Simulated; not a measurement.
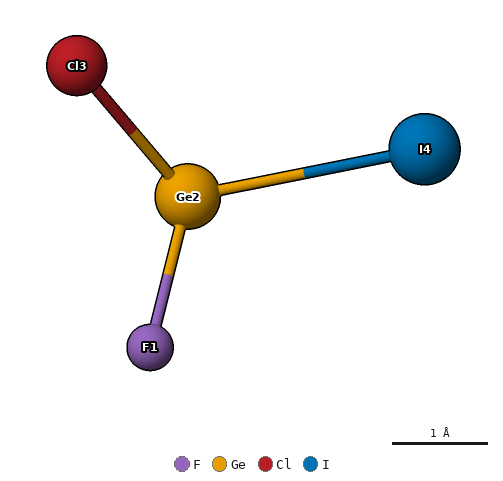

GeIClF (multiplicity 2) (coarse preliminary run), before the relaxation. The picture is a ball-and-stick view, seen at a tilt.

The start comes from a force field.

Method: UKS PBE-D4/def2-SVP.

The input:
```yaml
crystal:
  periodic: [false, false, false]
  atoms:
    - {symbol: F, position_ang: [-1.746900, -0.185200, 0.147300]}
    - {symbol: Ge, position_ang: [-0.168900, 0.509500, 0.142400]}
    - {symbol: Cl, position_ang: [0.926000, -0.371100, 1.754900]}
    - {symbol: I, position_ang: [1.045300, -0.013400, -2.064800]}
basis:
  gaussian: {orbitals: def2-SVP}
magnetization: {spin_polarized: true, initial_magnetization: 1}
hamiltonian: {xc: pbe, dispersion: d4}
relax: {f_tol: 0.03, max_steps: 200}
```

Command:
```bash
dft run in.yaml --threads 4 --pin off --events-out ev --progress --plain --max-ram 10444MiB
```

What does the optimiser find from here?

The atom that moves furthest after the best rigid fit is Cl3 (0.075 Å). By element the largest moves are Cl 0.075 Å, I 0.057 Å, Ge 0.046 Å, F 0.030 Å. Among the contacts that change: Ge2–Cl3 2.139 → 2.192 Å, F1–Ge2 1.724 → 1.763 Å. Bond angles that change, for instance: Cl3–Ge2–I4 108.8° → 112.0°, F1–Ge2–Cl3 107.5° → 105.0°, F1–Ge2–I4 110.6° → 108.2°. Over 4 geometry steps the energy falls by 1.17 kcal/mol. The largest force component goes from 0.98 to 0.019 eV/Å. Cost: 7.5 s on 4 threads of AMD EPYC 7B13, on a shared host.

Final geometry:

```xyz
4

F    -1.7328   -0.2038    0.1285
Ge   -0.1320    0.5351    0.1319
Cl    0.9113   -0.3825    1.8274
I     1.0090   -0.0090   -2.1081
```

The end point in the same view:

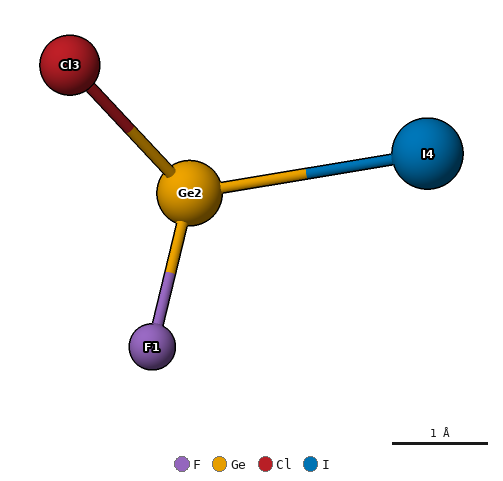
